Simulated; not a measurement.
**Single-point calculation of Ge**

Ge (4 atoms in the cell), computed with DFT, PBE, dispersion d3bjatm, plane waves, PAW, no spin polarisation.

Figures and captions count atoms from 1; the log counts them from 0 in places.

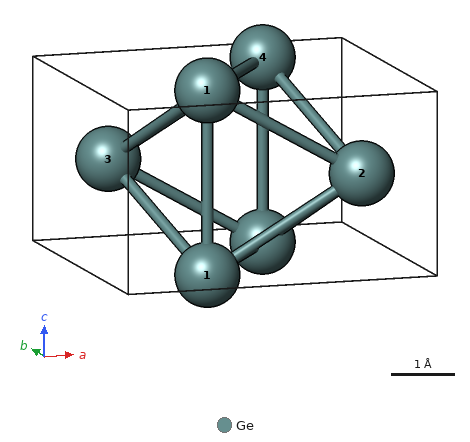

Figure 1. The structure as given in the input (ball-and-stick view of the cell of the calculation, seen slightly off an axis; atoms are numbered from 1 in the order of the input). An atom can appear more than once, as a periodic image.

## Input
```yaml
crystal:
  lattice:
    - [0.0, 5.2101855718, 0.0]
    - [0.0, 0.0, 4.9288609634]
    - [3.0081020424, 0.0, 0.0]
  atoms:
    - { symbol: Ge, position: [0.333333333, 0.25, 0.0] }
    - { symbol: Ge, position: [0.833333333, 0.25, 0.5] }
    - { symbol: Ge, position: [0.166666667, 0.75, 0.5] }
    - { symbol: Ge, position: [0.666666667, 0.75, 0.0] }
kpoints:
  mp_grid: { grid: [8, 8, 14] }
scf:
  occupations: { method: fermi_dirac, width: 0.05 }
hamiltonian:
  xc: pbe
  pseudopotentials: { kind: paw }
  dispersion: d3bjatm
output:
  forces: true
  stress: true
  eigenvalues: true
```

Run on 2 threads of Arm Neoverse V1, 24 GiB of memory available, shared host.

Run as:
```bash
dft run input.yaml --threads 2 --pin off --max-ram 4096MiB --backend cpu --events-out ev --progress --plain --runs-dir out
```

## The program's output
```
Engine: dft, aarch64-unknown-linux-gnu
Pseudopotentials: kind: paw
Pseudopotential: Ge, paw, valence charge 14, recommended cutoff 420 eV (normal), Ge.paw
Functional definition: PBE
  parameter kappa = 0.804
  parameter beta = 0.06672455060314922
  exchange = pbe_x(kappa = kappa, mu = beta*pi^2/3)
  correlation = pbe_c(beta = beta)
Crystal: 4 atoms, lattice volume = 77.249 Å³
Basis set: ecut = 420 eV, 1479 PW (Γ), exchange–correlation on 72×72×48 points (8 copies of the dense FFT grid, shifted against one another)
Bands: 34, of which v1, the nominal top of the filled ones, is band 28 counted from 1 (27 counted from 0)
Symmetry: 16 space group operations
Space group: P63/mmc (ITA 194), of the structure as read, at distance tolerance 4.3e-5 Å
k-points: 200 of 896
Non-local potential: Ge, projectors of the file, l = 0: 2, l = 1: 2, l = 2: 3, l = 3: 1
PAW form: soft (Blöchl's): semilocal exchange-correlation on the pseudo side does not see the compensation charge
PAW one-centre angular grid: Ge, 590 points (default); XC on 64 Gauss nodes
Initial density: superposition of atomic densities (neutral atoms: chi_scale 0, normalization atom), corrected by the library's trained network
Initial wavefunctions: pseudopotential atomic-orbital guess
Functional: x = pbe(κ = 0.804, μ = 0.2195149727645171), c = pbe(β = 0.06672455060314922)
SCF iter   1: F=—  HF=-17179.918279 eV  |F-HF|=—  |Δ(HF+E_count)|=         —  Δρ=1.70e-3  dr2=2.04e-3  ethr=1.77e-3  ⟨swp⟩=5.9  Hψ=24604  notcnv=0  defer=5
preconditioner: auto → Kerker (q_TF=auto, 2.586 Å⁻¹)  [metal: Δε(μ)=0.017 eV  Ē_g=22.130 eV  σ=0.050 eV  W_gap=0.08  n_scr=22 (ndim 8)  ℏωp=31.6 eV  f_vac=0.000  D(μ)=2.01/eV (n_scr^D=10)]
SCF iter   2: F=—  HF=-17179.917074 eV  |F-HF|=—  |Δ(HF+E_count)|=   1.20e-3  Δρ=1.11e-3  dr2=9.55e-4  ethr=3.65e-6  ⟨swp⟩=2.8  Hψ=13800  notcnv=0  defer=9
SCF iter   3: F=—  HF=-17179.917174 eV  |F-HF|=—  |Δ(HF+E_count)|=   1.00e-4  Δρ=4.57e-4  dr2=1.02e-4  ethr=1.71e-6  ⟨swp⟩=2.0  Hψ=12203  notcnv=0  defer=9
SCF iter   4: F=—  HF=-17179.917026 eV  |F-HF|=—  |Δ(HF+E_count)|=   1.48e-4  Δρ=1.60e-4  dr2=1.13e-5  ethr=1.82e-7  ⟨swp⟩=2.0  Hψ=12213  notcnv=0  defer=9
SCF iter   5: F=—  HF=-17179.917059 eV  |F-HF|=—  |Δ(HF+E_count)|=   3.26e-5  Δρ=6.35e-5  dr2=1.45e-6  ethr=2.02e-8  ⟨swp⟩=2.0  Hψ=12235  notcnv=0  defer=9
SCF iter   6: F=—  HF=-17179.917057 eV  |F-HF|=—  |Δ(HF+E_count)|=   1.59e-6  Δρ=2.74e-5  dr2=2.42e-7  ethr=2.60e-9  ⟨swp⟩=2.0  Hψ=11442  notcnv=0  defer=9
SCF iter   7: F=-17179.917057 eV  HF=-17179.917057 eV  |F-HF|=7.19e-8  |Δ(HF+E_count)|=   2.56e-7  Δρ=9.41e-6  dr2=2.59e-8  ethr=1.79e-10  ⟨swp⟩=5.5  Hψ=23006  notcnv=0
SCF 1 converged in 7 iterations: F = -17179.917057 eV  dr2 = 2.59e-8
  greatest PAW one-centre occupation: 0.998 electrons in one spin orbital (limit 2), on the Ge atom at site 3 (counted from 0), in its partial waves of l = 2
SCF converged after 7 iterations
Free energy (F): -17179.917057 eV
Harris-Foulkes:  -17179.917057 eV  (|F-HF|=7.19e-8)
Internal energy: -17179.900393 eV  (E = F + TS)
E sigma→0 (E₀):  -17179.908725 eV
Entropy (-TS):   -0.016664 eV (-4.166 meV/atom)
Fermi energy:    10.728743 eV
--- Per-component energies (eV) ---
  E_band       = -469.357345
  E_kinetic    = 439.528389
  E_local      = -8582.231296  (includes V_loc(G=0)·N_el)
  E_nonlocal   = 1659.031445
  E_hartree    = 3746.955718
  E_xc         = -302.038117
  E_vxc        = -257.515670  (∫ρ·V_xc dr)
  E_paw        = -8063.405560  (= ΣΔE_a)
  E_vpaw       = -1222.098810  (= ΣTr[D̂ρ^β])
  E_aug_tail   = 0.001361  (compensation charges beyond the density's cutoff)
  E_ewald      = -6076.443482
  E_disp       = -1.298850  (pairwise vdW)
  E_smearing   = -0.016664  (= −TS)
  E_closure    = -0.000000  (closes the sum)
  Σ components = -17179.917057   (vs F -17179.917057, Δ=0.00e0)
--- Forces (eV/Å), atoms counted from 1 ---
  atom   1  Ge     0.00000000     0.00985271     0.00000000
  atom   2  Ge     0.00000000     0.00985271     0.00000000
  atom   3  Ge     0.00000000    -0.00985271     0.00000000
  atom   4  Ge     0.00000000    -0.00985271     0.00000000
  max |Σ_I F_I| component: 1.39e-17 eV/Å
--- Stress (GPa, compression-positive) ---
       -3.427964       0.000000       0.000000
        0.000000      -3.086568      -0.000000
        0.000000       0.000000      -0.413694
  P = ⅓ Tr σ = -2.3094 GPa (-23.094 kbar)
--- Band table (eV; the first three rows and the last of 200) ---
  k-point 0: bands = ["-14.0059", "-13.9684", "-13.9619", "-13.9552", "-13.9541", "-13.9540", "-13.9537", "-13.9498", "-13.9476", "-13.9476", "-13.9240", "-13.9234", "-13.9124", "-13.9047", "-13.8724", "-13.8699", "-13.8693", "-13.8683", "-13.8654", "-13.8641", "-2.2126", "2.5607", "2.8838", "3.8726", "5.3720", "8.0700", "9.1371", "9.9061", "12.1324", "13.4119", "17.3460", "17.4465", "17.4476", "17.5113"]
  k-point 1: bands = ["-14.0011", "-13.9701", "-13.9581", "-13.9580", "-13.9563", "-13.9505", "-13.9485", "-13.9479", "-13.9453", "-13.9446", "-13.9253", "-13.9246", "-13.9129", "-13.9053", "-13.8779", "-13.8718", "-13.8689", "-13.8673", "-13.8664", "-13.8650", "-2.1291", "2.6396", "2.9607", "3.9398", "5.4586", "8.1140", "9.2209", "9.9920", "12.1752", "12.4744", "16.5233", "16.7146", "16.9797", "18.4878"]
  k-point 2: bands = ["-13.9877", "-13.9737", "-13.9617", "-13.9589", "-13.9476", "-13.9436", "-13.9433", "-13.9421", "-13.9366", "-13.9356", "-13.9289", "-13.9282", "-13.9147", "-13.9070", "-13.8883", "-13.8770", "-13.8721", "-13.8681", "-13.8674", "-13.8663", "-1.8786", "2.8754", "3.1903", "4.1298", "5.7176", "8.1852", "9.4700", "10.2488", "10.9370", "12.2799", "14.8419", "15.1223", "15.7279", "18.3994"]
  k-point 199: bands = ["-13.9836", "-13.9836", "-13.9836", "-13.9836", "-13.9629", "-13.9629", "-13.9629", "-13.9629", "-13.9083", "-13.9083", "-13.9083", "-13.9083", "-13.8674", "-13.8674", "-13.8674", "-13.8674", "-13.8643", "-13.8643", "-13.8643", "-13.8643", "3.8160", "3.8160", "3.8160", "3.8160", "6.0390", "6.0390", "6.0390", "6.0390", "14.8859", "14.8859", "14.8859", "14.8859", "15.2261", "15.2261"]
```

## Results in brief

```tsv
quantity	value
outcome	converged
space group (tolerance 0.01 Å)	P6₃/mmc (194)
electrons treated	56
free energy	−17179.9171 eV
Fermi energy	10.729 eV
pressure	−2.31 GPa
largest force (length of the vector)	0.010 eV/Å
wall time	16 s (CPU time 31 s)
peak memory	0.6 GiB
```

## Remarks

Settings chosen away from the usual ones: hamiltonian.dispersion = "d3bjatm".
